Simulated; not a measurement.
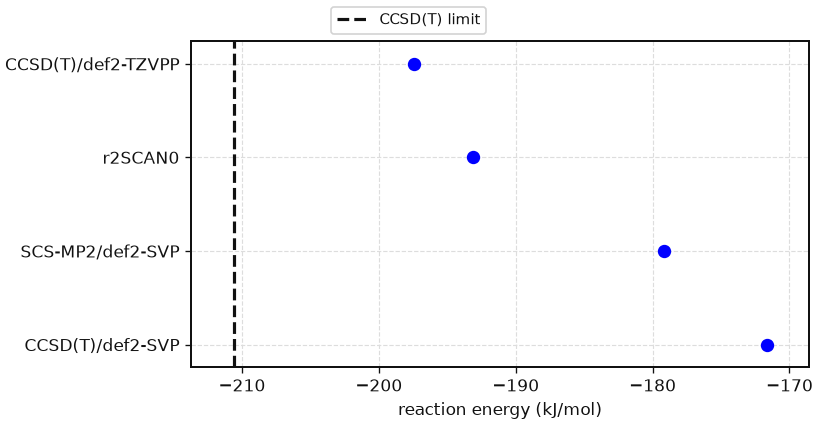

Electronic reaction energy of C₂H₈Ge ([CH3][GeH2][CH3]) + F ([F]) [doublet] → C₂H₇Ge ([CH3][GeH][CH3]) [doublet] + HF (F) (SMILES in brackets) at several levels (functionals in def2-TZVPP unless a basis is named), isolated molecules at PBE0-D4 triple-zeta geometries, minima by their frequencies, no zero-point or thermal terms. The line is frozen-core CCSD(T) at the basis limit (MP2 extrapolated from triple and quadruple zeta, plus CCSD(T) less MP2 in a smaller set). The distance of CCSD(T)/def2-TZVPP, SCS-MP2/def2-SVP and CCSD(T)/def2-SVP to the limit includes basis error. The limit lies 13.1 kJ/mol from CCSD(T)/def2-TZVPP, so the line itself is uncertain by a part of that.

Question: What range do the values span, the line included?

Answer: From −210.6 kJ/mol (CCSD(T) limit) to −171.7 kJ/mol (CCSD(T)/def2-SVP).

Question: Give the values.

Answer:
```csv
level,kJ/mol,less CCSD(T) limit
CCSD(T)/def2-TZVPP,−197.5,13.1
r2SCAN0,−193.1,17.5
SCS-MP2/def2-SVP,−179.1,31.5
CCSD(T)/def2-SVP,−171.7,38.9
CCSD(T) limit,−210.6,0.0
```

Caveats: no scalar relativity up to krypton; outer-core shells are correlated without core-valence functions, which makes the correlated values less sure.
